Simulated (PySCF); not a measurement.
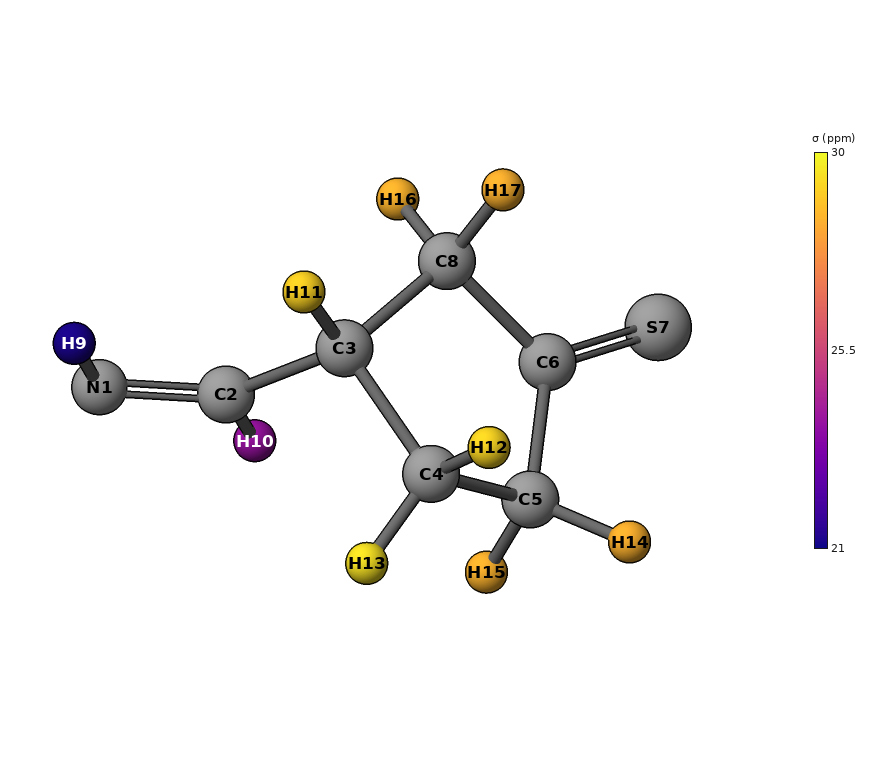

Atoms are coloured by their isotropic NMR shieldings (H only, the others grey). The geometry was computed by an optimisation with GFN2-xTB. No frequency run is at hand to confirm it as a minimum. Method: GIAO PBE0/pcSseg-1 NMR shielding, non-relativistic, gas phase (PySCF 2.14.0).

### Which H atom is the most shielded (lowest chemical shift)?

H13 (29.53 ppm).

### Which H atom is the least shielded (highest chemical shift)?

H9 (21.20 ppm).

### How wide is the range of H shifts?

8.33 ppm.

List the isotropic NMR shieldings of the H atoms.

| atom | σ (ppm) |
| --- | --- |
| H9 | 21.20 |
| H10 | 23.91 |
| H11 | 29.18 |
| H12 | 29.27 |
| H13 | 29.53 |
| H14 | 28.47 |
| H15 | 28.50 |
| H16 | 28.54 |
| H17 | 28.46 |

The PBE0/pcSseg-1 NMR shielding run behind this (17 atoms in its input) needed 30 s (wall time) on one thread of Arm Neoverse V1, with a peak memory of 0.84 GiB. The host was shared with other jobs, which can slow a run.
